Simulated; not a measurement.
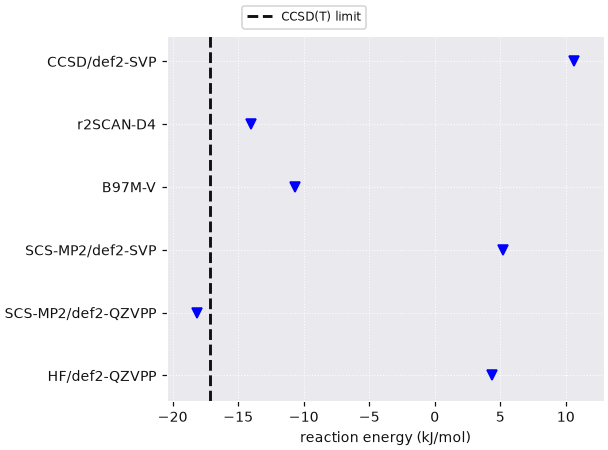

Electronic reaction energy of C₃H₇B (CC1BC1) + HI (I) → C₂H₄BI (IC1BC1) + CH₄ (C) (SMILES in brackets) at several levels (functionals in def2-TZVPP unless a basis is named), isolated molecules at PBE0-D4 triple-zeta geometries, minima by their frequencies, no zero-point or thermal terms. The line is frozen-core CCSD(T) at the basis limit (MP2 extrapolated from triple and quadruple zeta, plus CCSD(T) less MP2 in a smaller set). The distance of CCSD/def2-SVP, SCS-MP2/def2-SVP and SCS-MP2/def2-QZVPP to the limit includes basis error. Core potentials past Kr. The limit lies 5.1 kJ/mol from CCSD(T)/def2-TZVPP, so the line itself is uncertain by a part of that.

Which level comes closest to the line (CCSD(T) limit), and which misses most?

Closest SCS-MP2/def2-QZVPP (−18.1 kJ/mol), against −17.1 kJ/mol; farthest CCSD/def2-SVP (10.6 kJ/mol).

What range do the values span, the line included?

From −18.1 kJ/mol (SCS-MP2/def2-QZVPP) to 10.6 kJ/mol (CCSD/def2-SVP).

Known limits of this run: outer-core shells are correlated without core-valence functions, which makes the correlated values less sure; spin-orbit coupling is left out, and with I it can shift these values.
